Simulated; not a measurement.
The calculation's input:

```
crystal:
  periodic: [false, false, false]
  atoms:
    - {symbol: Ga, position_ang: [-1.425513, 2.082486, -0.278374]}
    - {symbol: N, position_ang: [-2.948070, 2.376099, -1.023344]}
    - {symbol: "N", position_ang: [0.233948, 1.437454, 0.064013]}
    - {symbol: H, position_ang: [-3.512920, 3.043496, -0.492744]}
    - {symbol: H, position_ang: [1.006900, 2.088202, 0.008620]}
    - {symbol: H, position_ang: [0.343097, 0.839371, 0.872950]}
basis:
  gaussian:
    orbitals: def2-TZVPD
hamiltonian:
  xc: {name: PBE0}
output:
  forces: true
  orbitals: {seedname: orbitals}
```

Command:

```sh
dft run input.yaml --threads 2 --pin off --max-ram 4350MiB --events-out events.jsonl --progress --plain --runs-dir runs
```

Geometry: B3LYP-D3(BJ)/6-311G**.

Computed with isolated molecule in a Gaussian basis; Kohn-Sham density functional theory, functional PBE0.

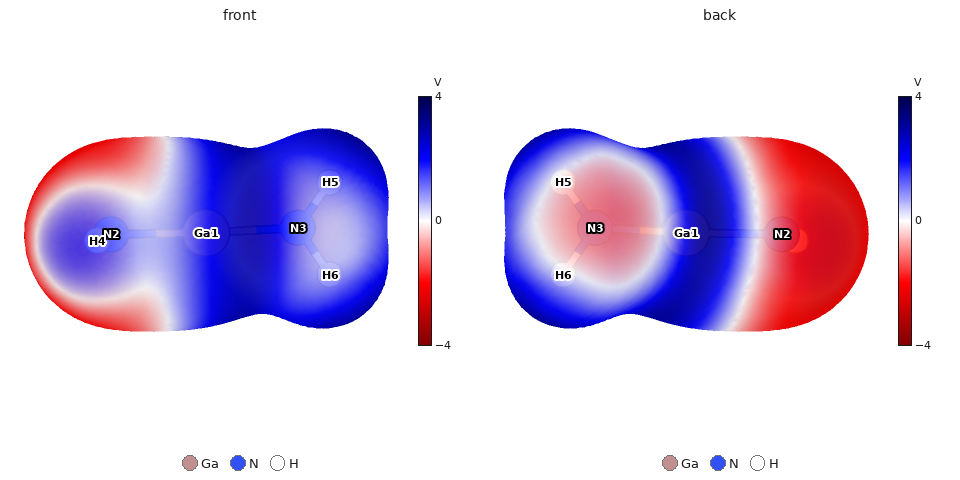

GaH3N2. The electrostatic potential painted on the density surface at 0.004 e/bohr³, seen from the front and from behind; the colour scale runs from red (negative) to blue (positive).

### Where is the surface potential most negative and most positive?

The most negative region (about −2.5 V, or −58 kcal/mol for a unit charge) lies over N2, the most positive (about +3.1 V, or +71 kcal/mol for a unit charge) over Ga1, H5 and H6. N2 is a likely acceptor of a hydrogen bond.

### How polar is the molecule by this calculation?

Its dipole moment is 4.55 D.

The run behind this (6 atoms in its input) needed 1.9 s of wall time on 2 threads of Intel Xeon 6975P-C (Granite Rapids). The host was shared, and the program was a development build.
